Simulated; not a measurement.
Band-structure calculation of Cd2Hg3Se5 (part 1 of 2)

System: Cd2Hg3Se5 (I-4m2, 10 atoms in the cell).
Method: DFT PBE, scalar-relativistic, plane waves, PAW, no spin polarisation.

The structure was made by a generator, so it may or may not be a known phase.

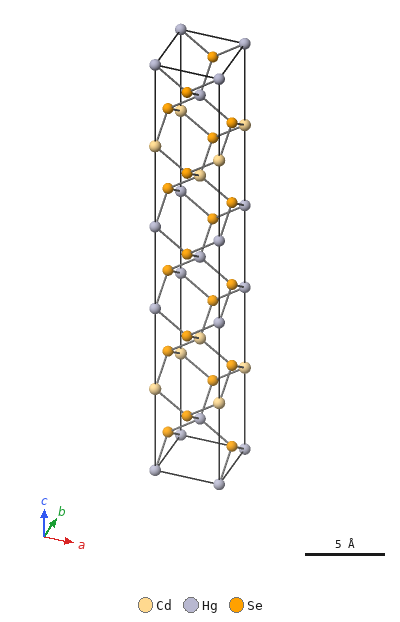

The input geometry (ball-and-stick view of the cell 2 times as large as that of the calculation, set on its symmetry axes, seen at an oblique angle). An atom can appear more than once, as a periodic image. Near neighbours in the periodic cell (some may lie outside the picture): Cd has 4 Se at 2.69 Å; Hg has 4 Se at 2.71 Å; Se has 2 Cd at 2.69 Å and 2 Hg at 2.71 Å; Se has 4 Cd at 2.69 Å; Se has 4 Hg at 2.71 Å.

## Input file
```yaml
crystal:
  lattice:
    - [-2.2052829, 2.2052829, 15.5726505]
    - [2.2052829, -2.2052829, 15.5726505]
    - [2.2052829, 2.2052829, -15.5726505]
  atoms:
    - { symbol: Cd, position: [0.200703, 0.200703, 0.0] }
    - { symbol: Cd, position: [0.799297, 0.799297, 0.0] }
    - { symbol: Hg, position: [0.600946, 0.600946, 0.0] }
    - { symbol: Hg, position: [0.399054, 0.399054, 0.0] }
    - { symbol: Hg, position: [0.0, 0.0, 0.0] }
    - { symbol: Se, position: [0.151489, 0.651489, 0.5] }
    - { symbol: Se, position: [0.75, 0.25, 0.5] }
    - { symbol: Se, position: [0.348511, 0.848511, 0.5] }
    - { symbol: Se, position: [0.94953, 0.44953, 0.5] }
    - { symbol: Se, position: [0.55047, 0.05047, 0.5] }
basis:
  ecutwfc: 420
kpoints:
  mp_grid: { grid: [12, 12, 12] }
  band_path:
    path:
      - [[0.0, 0.0, 0.0], [0.0, 0.0, 0.5], [0.25, 0.25, 0.25], [0.0, 0.5, 0.0], [0.0, 0.0, 0.0], [0.5, 0.5, -0.5], [0.25501353, 0.74498647, -0.25501353]]
      - [[-0.25501353, 0.25501353, 0.25501353], [0.0, 0.0, 0.0]]
      - [[0.0, 0.0, 0.5], [-0.01002706, 0.01002706, 0.5]]
      - [[0.5, 0.5, -0.01002706], [0.5, 0.5, -0.5]]
    npoints: 14
hamiltonian:
  xc: pbe
scf:
  occupations: { method: gaussian, width: 0.1 }
  n_extra_bands: 25
output:
  forces: true
  stress: true
  eigenvalues: true
  populations: true
  dos: { projected: true, de: 0.02, nscf_kmesh: { grid: [15, 15, 15] } }
  bader: true
  write_density: true
  write_potential: true
  elf: true
  volumetric_format: npy
```

Run on 4 threads of Arm Neoverse N1, 24 GiB of memory available, shared host.

Launched with:
```bash
dft run input.yaml --threads 4 --pin off --max-ram 8192MiB --backend cpu --events-out ev --progress --plain --runs-dir out
```

## Output
```
basis.fft_grid_basis auto: the FFT boxes are laid along the combinations [[1, -1, 0], [0, 1, 0], [1, 0, 1]] of the cell's own vectors, 6.237, 15.882 and 4.411 Å long. The dense box has 45×108×30 points. Along the cell's own vectors, as sized, it would have 108×108×108, 8.64 times as many. Of the 8 symmetry operations that the crystal satisfies within crystal.symmetry.tolerance (time reversal apart; of a slab, those that keep its plane) the dense box along the cell's own vectors carries 8, and the one as laid loses 7 of those. basis.fft_grid_basis: typed keeps the cell's own vectors: state it where this run's energies or levels are differenced outside the engine with another run's, or held beside a run that keeps those vectors. Those combinations have planes normal to reciprocal vector 3, as the cell's own vectors have. Each planar average written beside output.write_density, output.write_potential has a row for each plane of the box: 30. The volumetric files lie along those combinations, not along the cell's own vectors: a cube or XSF file states them, and fields.json those of NumPy files.
scf.n_extra_bands = 25 over 90 filled bands (N_el = 180.0): the run solves 115 bands
Engine: dft, aarch64-unknown-linux-gnu
Pseudopotentials: kind: paw
Pseudopotential: Cd, paw, valence charge 20, recommended cutoff 420 eV (normal), Cd.paw
Pseudopotential: Hg, paw, valence charge 20, recommended cutoff 420 eV (normal), Hg.paw
Pseudopotential: Se, paw, valence charge 16, recommended cutoff 420 eV (normal), Se.paw
Functional definition: PBE
  parameter kappa = 0.804
  parameter beta = 0.06672455060314922
  exchange = pbe_x(kappa = kappa, mu = beta*pi^2/3)
  correlation = pbe_c(beta = beta)
Crystal: 10 atoms, lattice volume = 302.936 Å³
Basis set: ecut = 420 eV, 6005 PW (Γ), FFT grids on a1−a2, a2, a1+a3, exchange–correlation on 90×216×60 points (8 copies of the dense FFT grid, shifted against one another)
Bands: 115, of which v1, the nominal top of the filled ones, is band 90 counted from 1 (89 counted from 0)
Symmetry: 8 space group operations
Space group: I-4m2 (ITA 119), of the structure as read, at distance tolerance 6.7e-5 Å
k-points: 163 of 1728 (time reversal used)
Non-local potential: Cd, projectors of the file, l = 0: 3, l = 1: 2, l = 2: 2, l = 3: 1
Non-local potential: Hg, projectors of the file, l = 0: 3, l = 1: 2, l = 2: 2, l = 3: 1
Non-local potential: Se, projectors of the file, l = 0: 2, l = 1: 2, l = 2: 3, l = 3: 1
PAW form: soft (Blöchl's): semilocal exchange-correlation on the pseudo side does not see the compensation charge
PAW one-centre angular grid: Cd, 590 points (default); XC on 64 Gauss nodes
PAW one-centre angular grid: Hg, 590 points (default); XC on 64 Gauss nodes
PAW one-centre angular grid: Se, 590 points (default); XC on 64 Gauss nodes
Initial density: superposition of atomic densities (neutral atoms: chi_scale 0, normalization atom), corrected by the library's trained network
Initial wavefunctions: pseudopotential atomic-orbital guess
Functional: x = pbe(κ = 0.804, μ = 0.2195149727645171), c = pbe(β = 0.06672455060314922)
SCF iter   1: F=—  HF=-85298.448079 eV  |F-HF|=—  |Δ(HF+E_count)|=         —  Δρ=1.22e-3  dr2=8.87e-3  ethr=1.77e-3  ⟨swp⟩=5.0  Hψ=63415  notcnv=0  defer=1388
preconditioner: auto → Resta (q_TF=auto, 2.502 Å⁻¹)  ε∞=3.8  [insulator: Δε(μ)=0.141 eV  Ē_g=12.073 eV  σ=0.100 eV  W_gap=0.66  n_scr=80 (ndim 8)  ℏωp=20.2 eV  f_vac=0.219  D(μ)=0.11/eV (n_scr^D=0)  ε∞_Penn≈3.8]
SCF iter   2: F=—  HF=-85298.450490 eV  |F-HF|=—  |Δ(HF+E_count)|=   2.41e-3  Δρ=6.42e-4  dr2=2.26e-3  ethr=4.93e-6  ⟨swp⟩=2.0  Hψ=28947  notcnv=0  defer=1706
SCF iter   3: F=—  HF=-85298.450856 eV  |F-HF|=—  |Δ(HF+E_count)|=   3.67e-4  Δρ=2.22e-4  dr2=2.47e-4  ethr=1.25e-6  ⟨swp⟩=2.0  Hψ=22989  notcnv=0  defer=1706
SCF iter   4: F=—  HF=-85298.451017 eV  |F-HF|=—  |Δ(HF+E_count)|=   1.61e-4  Δρ=1.16e-4  dr2=6.69e-5  ethr=1.37e-7  ⟨swp⟩=2.0  Hψ=25202  notcnv=0  defer=1706
SCF iter   5: F=—  HF=-85298.451140 eV  |F-HF|=—  |Δ(HF+E_count)|=   1.23e-4  Δρ=4.87e-5  dr2=2.73e-5  ethr=3.72e-8  ⟨swp⟩=2.0  Hψ=22952  notcnv=0  defer=1706
SCF iter   6: F=—  HF=-85298.451156 eV  |F-HF|=—  |Δ(HF+E_count)|=   1.62e-5  Δρ=2.18e-5  dr2=1.43e-6  ethr=1.52e-8  ⟨swp⟩=2.0  Hψ=23876  notcnv=0  defer=1706
SCF iter   7: F=—  HF=-85298.451157 eV  |F-HF|=—  |Δ(HF+E_count)|=   8.74e-7  Δρ=6.52e-6  dr2=1.21e-7  ethr=7.95e-10  ⟨swp⟩=2.0  Hψ=23810  notcnv=0  defer=1706
SCF iter   8: F=-85298.451157 eV  HF=-85298.451157 eV  |F-HF|=9.56e-9  |Δ(HF+E_count)|=   3.12e-7  Δρ=2.30e-6  dr2=1.58e-8  ethr=5.56e-11  ⟨swp⟩=15.4  Hψ=143900  notcnv=0
SCF 1 converged in 8 iterations: F = -85298.451157 eV  dr2 = 1.58e-8
  greatest PAW one-centre occupation: 1.000 electrons in one spin orbital (limit 2), on the Hg atom at site 4 (counted from 0), in its partial waves of l = 0
```

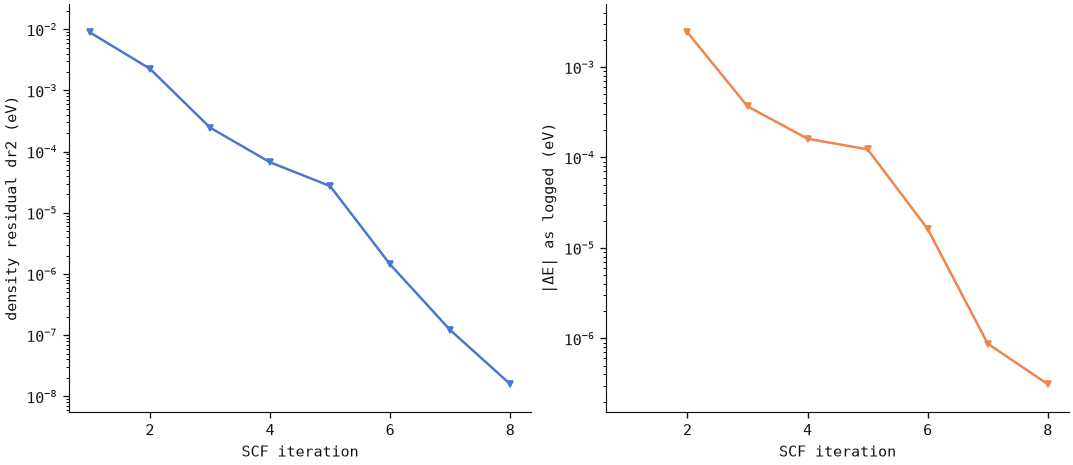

Convergence of the self-consistent field: density residual dr2 and size of the energy change against the SCF iteration. The residual falls at every step.

```
NSCF: frozen V_eff on 130 k-points
NSCF: frozen V_eff on 288 k-points
SCF converged after 8 iterations
Free energy (F): -85298.451157 eV
Harris-Foulkes:  -85298.451157 eV  (|F-HF|=9.56e-9)
Internal energy: -85298.450589 eV  (E = F + TS)
E sigma→0 (E₀):  -85298.450873 eV
Entropy (-TS):   -0.000568 eV (-0.057 meV/atom)
Fermi energy:    7.299843 eV
--- Per-component energies (eV) ---
  E_band       = -4552.230861
  E_kinetic    = 3406.090083
  E_local      = -30959.657267  (includes V_loc(G=0)·N_el)
  E_nonlocal   = -2690.830916
  E_hartree    = 14358.780691
  E_xc         = -1531.397202
  E_vxc        = -1715.068772  (∫ρ·V_xc dr)
  E_paw        = -47557.634804  (= ΣΔE_a)
  E_vpaw       = -1310.333631  (= ΣTr[D̂ρ^β])
  E_aug_tail   = -0.000192  (compensation charges beyond the density's cutoff)
  E_ewald      = -20323.800982
  E_smearing   = -0.000568  (= −TS)
  E_closure    = 0.000000  (closes the sum)
  Σ components = -85298.451157   (vs F -85298.451157, Δ=0.00e0)
--- Forces (eV/Å), atoms counted from 1 ---
  atom   1  Cd    -0.00000000     0.00000000    -0.00068415
  atom   2  Cd     0.00000000     0.00000000     0.00068415
  atom   3  Hg    -0.00000000     0.00000000    -0.00020932
  atom   4  Hg    -0.00000000     0.00000000     0.00020932
  atom   5  Hg    -0.00000000     0.00000000     0.00000000
  atom   6  Se     0.00000000     0.00000000    -0.00153860
  atom   7  Se     0.00000000    -0.00000000     0.00000000
  atom   8  Se     0.00000000     0.00000000     0.00153860
  atom   9  Se    -0.00000000     0.00000000    -0.00028685
  atom  10  Se     0.00000000     0.00000000     0.00028685
  max |Σ_I F_I| component: 6.94e-18 eV/Å
--- Stress (GPa, compression-positive) ---
       -0.003329       0.000000      -0.000000
        0.000000      -0.003329       0.000000
       -0.000000       0.000000       0.007212
  P = ⅓ Tr σ = 0.0002 GPa (0.002 kbar)
--- Band table (eV; the first three rows and the last of 163) ---
  k-point 0: bands = ["-106.8310", "-106.8253", "-106.8253", "-94.5902", "-94.5902", "-55.6600", "-55.6599", "-55.6583", "-55.6583", "-55.6564", "-55.6564", "-55.2989", "-55.2989", "-55.2987", "-55.2955", "-55.2955", "-55.2947", "-55.2947", "-55.2910", "-55.2910", "-39.9309", "-39.9309", "-39.9304", "-39.9304", "-39.9300", "-39.9299", "-39.9286", "-39.9286", "-39.9275", "-39.9275", "-39.7766", "-39.7766", "-39.7753", "-39.7753", "-39.7605", "-39.7605", "-39.7492", "-39.7492", "-39.7460", "-39.7460", "-39.6212", "-39.6191", "-39.6191", "-39.6184", "-39.6158", "-5.5117", "-5.3320", "-5.2765", "-5.0652", "-5.0022", "-0.7659", "-0.7659", "-0.7275", "-0.6567", "-0.6567", "-0.5974", "-0.5529", "-0.4874", "-0.4615", "-0.4150", "0.6574", "0.6941", "0.6941", "0.7591", "0.8369", "0.8369", "0.9864", "0.9864", "1.0574", "1.0712", "1.2282", "1.2632", "1.2970", "1.3250", "1.3294", "2.9425", "3.3613", "4.7432", "4.8798", "5.4050", "5.4050", "5.5413", "5.5413", "6.3707", "6.3707", "6.5040", "6.5040", "6.7714", "7.1828", "7.2111", "7.2111", "9.1219", "9.3264", "10.1179", "10.3919", "10.4719", "10.6131", "11.4826", "11.5383", "12.9054", "12.9058", "12.9058", "13.9706", "13.9706", "13.9740", "13.9740", "15.1681", "15.3282", "15.5043", "15.5166", "15.9802", "16.1256", "16.1256", "16.1591", "16.1591"]
```

Timing: the PBE single point behind this (10 atoms in its input) took 20 min (wall time) on 4 threads of Arm Neoverse N1. The machine was shared with other jobs. The program was a development build.
